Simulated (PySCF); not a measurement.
# C3H3N (Z-propargylimine): levels of theory compared

Wanted: a comparison of 6 runs (B3LYP/6-31G*, BLYP/def2-SVPD, M06-2X/def2-SVPD, r2SCAN/def2-SVPD, wB97M-V/def2-SVPD, SCS-MP2/def2-SVPD) of C3H3N (Z-propargylimine). Input form: a Python script.

The calculation is run with PySCF 2.14.0.

1 further run of the same task is left out (set aside as unsound or not needed).

## Step 1: Starting point

C3H3N: 7 atoms, total charge 0, spin state singlet. SMILES: `[H]/N=C\C#C`. The shape is that of a PBE0-D4/def2-TZVP optimisation.

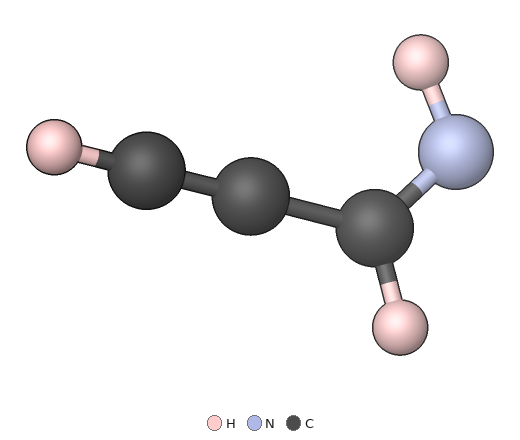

Viewed from a chosen angle; hydrogen pink, nitrogen light blue, carbon dark grey.

## Step 2: The energy at B3LYP/6-31G(d) (spherical functions) (run 1)

File job.py:

```python
from pyscf import gto, dft

mol = gto.M(
    atom=[
    ('H', (0.042980, -1.921630, 0.276790)),
    ('N', (0.571870, -1.414880, 0.988450)),
    ('C', (0.520410, -0.165300, 0.774280)),
    ('C', (-0.170650, 0.476280, -0.301020)),
    ('C', (-0.748370, 1.024920, -1.201350)),
    ('H', (1.046470, 0.497080, 1.464630)),
    ('H', (-1.262700, 1.503530, -2.001770)),
],
    verbose=3,
    basis='6-31g*',
    spin=0,
    max_memory=1860,
)

calc0 = dft.RKS(mol, xc='b3lyp')
calc0.conv_tol = 1e-10
calc0.grids.level = 5
calc0.kernel()
if not calc0.converged:
    calc0 = calc0.newton().run(calc0.mo_coeff, calc0.mo_occ)

e_tot = calc0.e_tot
print('E = %.10f Eh' % e_tot)
```

Command:

```sh
$ OMP_NUM_THREADS=1 python job.py
```

Output:

```text
converged SCF energy = -170.768625626049
E = -170.7686256260 Eh
```

Run time: 11 s. Hardware: 1 thread of Arm Neoverse V1, shared host; peak memory 0.32 GiB.

## Step 3: A single-point energy at BLYP/def2-SVPD (run 2)

File input.xyz:

```xyz
7
C3H3N
H      0.042980    -1.921630     0.276790
N      0.571870    -1.414880     0.988450
C      0.520410    -0.165300     0.774280
C     -0.170650     0.476280    -0.301020
C     -0.748370     1.024920    -1.201350
H      1.046470     0.497080     1.464630
H     -1.262700     1.503530    -2.001770
```

File calc.py:

```python
from pyscf import gto, dft

mol = gto.M(
    atom='input.xyz',
    max_memory=1860,
    basis='def2-svpd',
    verbose=3,
)

calc0 = dft.RKS(mol, xc='blyp')
calc0.conv_tol = 1e-10
calc0.grids.level = 5
calc0.kernel()
if not calc0.converged:
    calc0 = calc0.newton().run(calc0.mo_coeff, calc0.mo_occ)

e_final = calc0.e_tot
print('E(%s) = %.9f' % ('BLYP', e_final))
```

Command:

```sh
$ OMP_NUM_THREADS=1 python calc.py
```

Output:

```text
converged SCF energy = -170.603282545063
E(BLYP) = -170.603282545
```

Run time: 19 s. Hardware: 1 thread of Arm Neoverse V1, shared host; peak memory 0.53 GiB.

Runs 3 to 5 aren't shown in full; the table further down has their settings and results.

## Step 4: A single-point energy at SCS-MP2/def2-SVPD (run 6)

File job.py:

```python
from pyscf import gto, mp

mol = gto.M(
    atom='''
H      0.042980    -1.921630     0.276790
N      0.571870    -1.414880     0.988450
C      0.520410    -0.165300     0.774280
C     -0.170650     0.476280    -0.301020
C     -0.748370     1.024920    -1.201350
H      1.046470     0.497080     1.464630
H     -1.262700     1.503530    -2.001770
''',
    charge=0,
    basis='def2-svpd',
    verbose=3,
    max_memory=1860,
)

mf = mol.RHF()
mf.conv_tol = 1e-10
mf.kernel()
if not mf.converged:
    mf = mf.newton().run(mf.mo_coeff, mf.mo_occ)

pt = mp.MP2(mf, frozen=4).run()
e_tot = mf.e_tot + 1.2 * pt.e_corr_os + pt.e_corr_ss / 3
print(f'total energy: {e_tot:.8f} hartree')
```

Command:

```sh
$ OMP_NUM_THREADS=1 python job.py
```

Output:

```text
converged SCF energy = -169.583647781059
E(RMP2) = -170.148284462682  E_corr = -0.564636681622977
E(SCS-RMP2) = -170.137041202935  E_corr = -0.553393421875686
total energy: -170.13704120 hartree
```

It took 2.9 s on 1 thread of Arm Neoverse V1, shared host; peak memory 0.27 GiB.

## Step 5: The series

```csv
run,level,nlc grid,integration grid,energy (Eh),dipole moment (D) of the reference,HOMO energy (eV),LUMO energy (eV),wall time
1,B3LYP/6-31G* (spherical functions),–,5,-170.768626,2.30,-7.54,-1.33,11 s
2,BLYP/def2-SVPD,–,5,-170.603283,2.27,-6.49,-2.49,19 s
3,M06-2X/def2-SVPD,–,5,-170.578828,2.28,-9.52,-0.64,47 s
4,r2SCAN/def2-SVPD,–,5,-170.549348,2.29,-6.95,-2.47,43 s
5,wB97M-V/def2-SVPD,1,5,-170.587711,2.30,-10.52,0.56,95 s
6,SCS-MP2/def2-SVPD,–,–,-170.137041,2.44,-10.82,2.28,2.9 s
```

## Step 6: What came out

| quantity | value |
| --- | --- |
| run 6: total energy | -170.13704 Eh |
| run 6: dipole moment (Hartree–Fock density) | 2.44 D |
| run 6: HOMO energy (Hartree–Fock orbitals) | -10.82 eV |
| run 6: LUMO energy (Hartree–Fock orbitals) | 2.28 eV |
| run 6: HOMO–LUMO gap (Hartree–Fock orbitals) | 13.10 eV |
| run 6: correlation energy (4 core orbitals frozen) | -553.4 mEh |

Over runs 1, 2, 3, 4, 5 the dipole moment (its size) runs from 2.27 D (BLYP/def2-SVPD) to 2.30 D (B3LYP/6-31G*). The two ends differ in method and basis. Over runs 1, 2, 3, 4, 5 the HOMO–LUMO gap runs from 4.00 eV (BLYP/def2-SVPD) to 11.07 eV (wB97M-V/def2-SVPD). Totals of different functionals can't be ranked against each other. All runs together took 3.6 min, the longest 95 s.
